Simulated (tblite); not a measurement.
## Run report: C5H13FOSi2, geometry relaxation (part 1 of 2)

C5H13FOSi2, computed with GFN2-xTB geometry optimisation, gas phase (tblite 0.8.0).

It belongs to a series of runs on one base structure; here: H on C replaced by CH3.

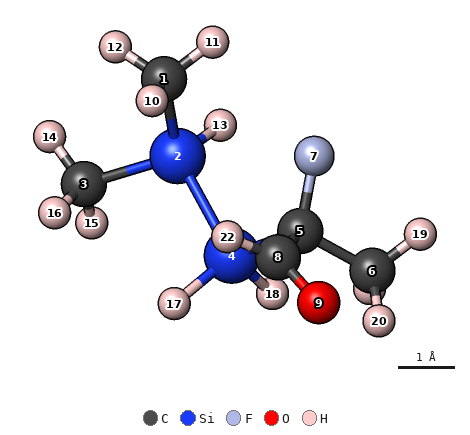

*The starting structure (ball-and-stick view, seen at a tilt; atoms are numbered from 1 in the order of the input).*

Bond lengths as drawn: C–C 1.49 to 1.52 Å, C–F 1.37 Å, C–H 1.09 to 1.12 Å, C–O 1.24 Å, C–Si 1.87 to 1.88 Å, H–Si 1.45 to 1.47 Å and Si–Si 2.22 Å.

Results in brief

```tsv
quantity	value
outcome	converged
total energy	−804.0684 eV
hardware	1 CPU thread, shared host
wall time	3.9 s
peak memory	0.18 GiB
```

Input file
```
{"job": {"kind": "relax", "xc": "GFN2-xTB", "basis": "xTB"}, "charge": 0, "multiplicity": 1}
C      2.008500    -1.201300     0.826800
Si     1.665000     0.079600    -0.500300
C      2.788500     1.539100    -0.186400
Si    -0.434500     0.805900    -0.479800
C     -1.645900    -0.523400     0.039300
C     -2.734800    -0.558500    -1.024700
F     -1.058800    -1.764800     0.093800
C     -2.315000    -0.238800     1.335100
O     -3.545800    -0.103200     1.338100
H      1.422200    -1.013800     1.763500
H      1.825100    -2.207500     0.422100
H      3.072000    -1.130700     1.092100
H      2.012300    -0.529300    -1.767100
H      3.843400     1.252400    -0.037200
H      2.709600     2.227400    -1.049800
H      2.426900     2.046700     0.739600
H     -0.534100     1.928700     0.463400
H     -0.785900     1.215500    -1.836100
H     -2.998900    -1.590600    -1.282600
H     -3.624300    -0.028200    -0.683000
H     -2.359600    -0.021700    -1.933800
H     -1.746300    -0.164200     2.265500
```

The first line tells a small driver script what to run in tblite; the rest is the geometry in Å.

Command:
```bash
OMP_NUM_THREADS=1 python <driver script> task.json out
```

The program's output
```
step      E/eV     max force
  0    -803.02924    3.026
  1    -803.20842    3.767
  2    -803.35318    0.938
  3    -803.43045    0.757
  4    -803.54842    1.014
  5    -803.61030    0.878
  6    -803.66287    0.379
  7    -803.69612    0.643
  8    -803.73205    0.669
  9    -803.76029    0.453
 10    -803.78051    0.327
 11    -803.79696    0.344
 12    -803.81197    0.424
 13    -803.82564    0.380
 14    -803.83871    0.271
 15    -803.85166    0.303
 16    -803.86588    0.328
 17    -803.88125    0.301
 18    -803.89562    0.279
 19    -803.90870    0.236
 20    -803.92057    0.246
 21    -803.93009    0.250
 22    -803.93768    0.187
 23    -803.94399    0.173
 24    -803.94940    0.181
 25    -803.95422    0.185
 26    -803.95717    0.357
 27    -803.96053    0.199
 28    -803.96288    0.117
 29    -803.96550    0.125
 30    -803.96689    0.144
 31    -803.96907    0.112
 32    -803.97072    0.088
 33    -803.97273    0.107
 34    -803.97496    0.141
 35    -803.97763    0.182
 36    -803.98051    0.169
 37    -803.98330    0.142
 38    -803.98544    0.121
 39    -803.98708    0.090
 40    -803.98874    0.096
 41    -803.99090    0.126
 42    -803.99349    0.129
 43    -803.99578    0.109
 44    -803.99741    0.095
 45    -803.99875    0.117
 46    -804.00049    0.160
 47    -804.00298    0.147
 48    -804.00784    0.145
 49    -804.00947    0.162
 50    -804.01107    0.151
 51    -804.01258    0.158
 52    -804.01396    0.098
 53    -804.01533    0.064
 54    -804.01592    0.068
 55    -804.01675    0.079
 56    -804.01748    0.081
 57    -804.01849    0.105
 58    -804.01953    0.096
 59    -804.02047    0.070
 60    -804.02110    0.066
 61    -804.02158    0.058
 62    -804.02210    0.063
 63    -804.02270    0.058
 64    -804.02334    0.058
 65    -804.02393    0.053
 66    -804.02445    0.041
 67    -804.02477    0.045
 68    -804.02522    0.042
 69    -804.02555    0.044
 70    -804.02581    0.038
 71    -804.02606    0.035
 72    -804.02642    0.048
 73    -804.02690    0.062
 74    -804.02747    0.063
 75    -804.02798    0.057
 76    -804.02837    0.055
 77    -804.02874    0.057
 78    -804.02922    0.050
 79    -804.02972    0.050
 80    -804.03011    0.046
 81    -804.03037    0.043
 82    -804.03061    0.046
 83    -804.03091    0.041
 84    -804.03117    0.028
 85    -804.03133    0.029
 86    -804.03146    0.025
 87    -804.03161    0.032
 88    -804.03180    0.032
 89    -804.03200    0.027
 90    -804.03215    0.035
 91    -804.03231    0.036
 92    -804.03254    0.040
 93    -804.03294    0.047
 94    -804.03350    0.043
 95    -804.03407    0.046
 96    -804.03450    0.059
 97    -804.03483    0.053
 98    -804.03515    0.040
 99    -804.03540    0.027
100    -804.03553    0.026
101    -804.03569    0.031
102    -804.03587    0.038
103    -804.03610    0.031
104    -804.03632    0.029
105    -804.03652    0.034
106    -804.03674    0.048
107    -804.03699    0.054
108    -804.03722    0.038
109    -804.03739    0.026
110    -804.03753    0.026
111    -804.03773    0.032
112    -804.03799    0.030
113    -804.03824    0.031
114    -804.03843    0.031
115    -804.03861    0.042
116    -804.03887    0.059
117    -804.03919    0.055
118    -804.03956    0.052
119    -804.03990    0.044
120    -804.04016    0.039
121    -804.04046    0.062
122    -804.04114    0.077
123    -804.04210    0.089
124    -804.04279    0.059
125    -804.04301    0.059
126    -804.04326    0.027
127    -804.04336    0.028
128    -804.04347    0.021
129    -804.04373    0.022
130    -804.04384    0.025
131    -804.04402    0.026
132    -804.04421    0.027
133    -804.04450    0.037
134    -804.04492    0.044
135    -804.04542    0.041
136    -804.04581    0.042
137    -804.04606    0.041
138    -804.04628    0.038
139    -804.04662    0.036
140    -804.04701    0.036
141    -804.04747    0.044
142    -804.04799    0.046
143    -804.04854    0.056
144    -804.04913    0.063
145    -804.04998    0.068
146    -804.05112    0.068
147    -804.05245    0.071
148    -804.05344    0.108
149    -804.05418    0.056
150    -804.05478    0.048
151    -804.05540    0.051
152    -804.05578    0.035
153    -804.05611    0.036
154    -804.05639    0.037
155    -804.05670    0.031
156    -804.05699    0.030
157    -804.05723    0.032
158    -804.05744    0.035
159    -804.05761    0.041
160    -804.05780    0.030
161    -804.05797    0.030
162    -804.05812    0.030
163    -804.05825    0.032
164    -804.05841    0.032
165    -804.05860    0.039
166    -804.05884    0.039
167    -804.05906    0.032
168    -804.05927    0.033
169    -804.05946    0.036
170    -804.05969    0.040
171    -804.05993    0.036
172    -804.06014    0.043
173    -804.06035    0.032
174    -804.06056    0.030
175    -804.06096    0.030
176    -804.06122    0.037
177    -804.06163    0.037
178    -804.06192    0.036
179    -804.06211    0.049
180    -804.06231    0.030
181    -804.06247    0.033
182    -804.06267    0.033
183    -804.06287    0.038
184    -804.06330    0.039
185    -804.06364    0.034
186    -804.06394    0.032
187    -804.06412    0.052
188    -804.06431    0.027
189    -804.06452    0.028
190    -804.06466    0.078
191    -804.06486    0.045
192    -804.06511    0.026
193    -804.06526    0.032
194    -804.06544    0.032
195    -804.06564    0.030
196    -804.06590    0.034
197    -804.06624    0.045
198    -804.06665    0.043
199    -804.06701    0.039
200    -804.06726    0.035
201    -804.06742    0.044
202    -804.06758    0.035
203    -804.06779    0.031
204    -804.06794    0.023
205    -804.06803    0.021
206    -804.06810    0.018
207    -804.06814    0.019
208    -804.06819    0.021
209    -804.06823    0.022
210    -804.06825    0.018
211    -804.06828    0.018
212    -804.06831    0.014
213    -804.06834    0.013
214    -804.06837    0.010
```

Trajectory as extended XYZ (Å, eV, eV/Å), 10 of the 215 frames kept, from step=0 to step=214
```
22
Properties=species:S:1:pos:R:3:forces:R:3 step=0 energy=-803.02924
C     2.0085   -1.2013    0.8268    0.1850  -0.3040   0.8320
Si    1.6650    0.0796   -0.5003    0.8440  -0.7630  -0.0710
C     2.7885    1.5391   -0.1864    0.2640   0.8490   0.2760
Si   -0.4345    0.8059   -0.4798    0.1780   1.3140   0.1240
C    -1.6459   -0.5234    0.0393   -1.3640  -0.1100  -0.2730
C    -2.7348   -0.5585   -1.0247    0.1710   0.2520  -1.4760
F    -1.0588   -1.7648    0.0938    0.7050  -0.5200   0.2160
C    -2.3150   -0.2388    1.3351   -3.0260  -0.0070  -0.0410
O    -3.5458   -0.1032    1.3381    2.2890   0.2260   1.0840
H     1.4222   -1.0138    1.7635    0.4850  -0.4510  -0.8850
H     1.8251   -2.2075    0.4221   -0.0600   0.3920   0.5660
H     3.0720   -1.1307    1.0921   -0.3450  -0.2440   0.0610
H     2.0123   -0.5293   -1.7671    0.1930  -0.1730  -0.5120
H     3.8434    1.2524   -0.0372   -0.5750   0.2760  -0.1350
H     2.7096    2.2274   -1.0498    0.2470  -0.1760   0.7370
H     2.4269    2.0467    0.7396    0.4970  -0.1160  -0.8060
H    -0.5341    1.9287    0.4634   -0.3040   0.0830  -0.0910
H    -0.7859    1.2155   -1.8361   -0.1390   0.3360  -0.0060
H    -2.9989   -1.5906   -1.2826    0.0460   0.3140   0.0810
H    -3.6243   -0.0282   -0.6830    0.1500  -0.2140  -0.1250
H    -2.3596   -0.0217   -1.9338   -0.6580  -0.8490   0.4900
H    -1.7463   -0.1642    2.2655    0.2190  -0.1160  -0.0460
22
Properties=species:S:1:pos:R:3:forces:R:3 step=24 energy=-803.94940
C     2.0573   -1.2440    0.8915    0.0380  -0.0780   0.0380
Si    1.6955    0.0730   -0.4387   -0.0070   0.0190   0.1230
C     2.8439    1.5666   -0.1697    0.0350   0.0610  -0.0230
Si   -0.4678    0.9589   -0.4451   -0.0820   0.0440   0.0190
C    -1.7660   -0.4814   -0.0726    0.0210  -0.0400  -0.0590
C    -2.8410   -0.6849   -1.1287    0.0460  -0.0150   0.0470
F    -0.9888   -1.6513   -0.0110    0.0620  -0.0150   0.0890
C    -2.3118   -0.2060    1.2749   -0.0060  -0.0640  -0.0340
O    -3.3135    0.4220    1.5028    0.0720   0.0410  -0.0090
H     1.5229   -1.0894    1.8241   -0.0740   0.0940  -0.0360
H     1.7839   -2.2288    0.5272   -0.0580  -0.0320   0.0130
H     3.1147   -1.2743    1.1390    0.0560   0.0180  -0.0390
H     2.0713   -0.5090   -1.7399   -0.0330  -0.0240  -0.0610
H     3.8873    1.2794   -0.0908    0.0090  -0.0600  -0.0280
H     2.7576    2.2425   -1.0134    0.0310   0.0900  -0.0190
H     2.6022    2.1320    0.7244   -0.0590  -0.0160   0.0300
H    -0.7331    2.0007    0.5623    0.0050  -0.0420  -0.0410
H    -0.9362    1.5451   -1.7137   -0.0070  -0.0440   0.0560
H    -3.0820   -1.7505   -1.1610   -0.1040   0.1480  -0.0130
H    -3.7264   -0.1179   -0.8369    0.1130  -0.0600  -0.0920
H    -2.5123   -0.3768   -2.1200   -0.0380  -0.0050   0.0780
H    -1.6681   -0.5865    2.0937   -0.0180  -0.0210  -0.0430
22
Properties=species:S:1:pos:R:3:forces:R:3 step=48 energy=-804.00784
C     2.0062   -1.1727    0.8918    0.0100  -0.0530   0.0470
Si    1.6820    0.1081   -0.4791   -0.0200  -0.0040  -0.0040
C     2.8575    1.5752   -0.1809    0.0080   0.0280  -0.0050
Si   -0.4958    0.9428   -0.4294    0.0310   0.0810   0.0000
C    -1.7238   -0.5472   -0.0603   -0.0540  -0.0150  -0.0110
C    -2.7825   -0.6848   -1.1372   -0.0590  -0.0070  -0.0820
F    -0.9589   -1.7210   -0.0258   -0.0200  -0.0330  -0.0030
C    -2.2716   -0.2946    1.2850    0.1280   0.0530   0.0440
O    -3.0998    0.5410    1.5443   -0.0670  -0.0770   0.0060
H     1.5633   -0.8638    1.8350    0.0050   0.0380   0.0210
H     1.5834   -2.1404    0.6455   -0.0340  -0.0160  -0.0360
H     3.0693   -1.3133    1.0633    0.0370  -0.0040  -0.0100
H     2.0023   -0.4793   -1.7970    0.0160  -0.0050   0.0370
H     3.8975    1.2657   -0.1474   -0.0070  -0.0400  -0.0220
H     2.7660    2.3159   -0.9683   -0.0090   0.0390  -0.0020
H     2.6392    2.0675    0.7624   -0.0080   0.0280  -0.0070
H    -0.8088    1.9482    0.5932    0.0340   0.0190  -0.0100
H    -1.0314    1.5080   -1.6780    0.0300   0.0060  -0.0020
H    -3.2628   -1.6611   -1.0630   -0.0280   0.0550   0.0430
H    -3.5285    0.0968   -1.0090    0.0460  -0.0460   0.0600
H    -2.3476   -0.5937   -2.1292    0.0250  -0.0350  -0.0270
H    -1.7656   -0.8779    2.0823   -0.0640  -0.0130  -0.0360
22
Properties=species:S:1:pos:R:3:forces:R:3 step=71 energy=-804.02606
C     2.0042   -1.1581    0.9207    0.0050   0.0040   0.0090
Si    1.6953    0.1225   -0.4562   -0.0200  -0.0120  -0.0070
C     2.8687    1.6014   -0.1963   -0.0260  -0.0140  -0.0030
Si   -0.4869    0.9510   -0.4276   -0.0060  -0.0080   0.0100
C    -1.7162   -0.5492   -0.0761    0.0040   0.0020   0.0130
C    -2.7930   -0.6646   -1.1398    0.0120  -0.0050  -0.0010
F    -0.9529   -1.7256   -0.0826   -0.0110  -0.0180  -0.0080
C    -2.2756   -0.3609    1.2780    0.0000   0.0180   0.0130
O    -3.1283    0.4406    1.5628    0.0030  -0.0010   0.0080
H     1.6568   -0.7937    1.8840    0.0120   0.0140   0.0220
H     1.4778   -2.0847    0.7160    0.0000   0.0020  -0.0020
H     3.0603   -1.3928    1.0210    0.0100  -0.0020  -0.0060
H     2.0235   -0.4971   -1.7564    0.0100   0.0080   0.0090
H     3.9110    1.2958   -0.2100   -0.0290   0.0000  -0.0010
H     2.7361    2.3479   -0.9736    0.0060  -0.0030   0.0070
H     2.6817    2.0865    0.7578    0.0210   0.0100  -0.0100
H    -0.8003    1.9617    0.5914   -0.0120  -0.0200  -0.0150
H    -0.9983    1.5141   -1.6882    0.0160  -0.0070   0.0180
H    -3.3944   -1.5565   -0.9670   -0.0110  -0.0010   0.0020
H    -3.4331    0.2104   -1.0818   -0.0050   0.0010  -0.0190
H    -2.3481   -0.7341   -2.1291   -0.0030   0.0300  -0.0140
H    -1.7986   -0.9952    2.0515    0.0230   0.0040  -0.0260
```

Hardware: one thread of Arm Neoverse N1. The machine was shared with other jobs.
